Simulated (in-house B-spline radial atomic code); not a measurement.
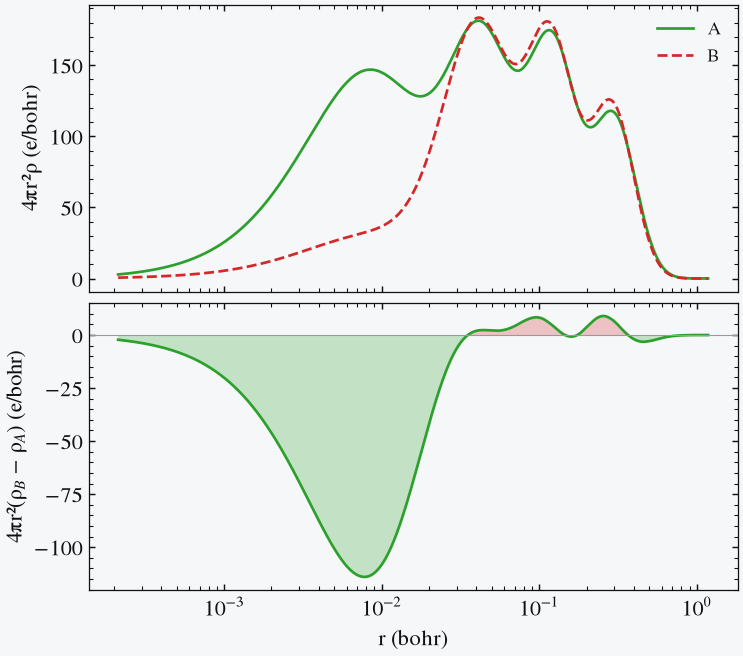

Two charge states of plutonium were computed: Pu³⁶⁺ in [Ar] 3d10 4s1 4p6 4d10 4f13 (open shells shared over both j by 2j + 1); Pu³⁷⁺ in 2s2 2p6 3s2 3p6 3d10 4s2 4p6 4d10 4f13 (open shells shared over both j by 2j + 1). Method: Dirac-Hartree-Fock, average of configuration, Fermi nucleus, basis-set limit; computed with an in-house B-spline radial code.

The plot shows both radial densities and the radial density of run B less that of run A; on the logarithmic r axis, areas aren't charges.

Question: Assign A and B and describe the change of the density.

Answer: A is Pu³⁶⁺ in [Ar] 3d10 4s1 4p6 4d10 4f13 (open shells shared over both j by 2j + 1); B is Pu³⁷⁺ in 2s2 2p6 3s2 3p6 3d10 4s2 4p6 4d10 4f13 (open shells shared over both j by 2j + 1). B holds 1.5 electrons more than A where the difference is positive (most at r = 0.25 bohr) and 2.5 electrons fewer where it is negative (most at r = 0.0078 bohr), a net change of −1. The energy of B less that of A is 246.7 keV.

Timing: of two timed runs behind this, the shorter needed 0.73 s of wall time and the longer 0.8 s, on one thread (processor not recorded).
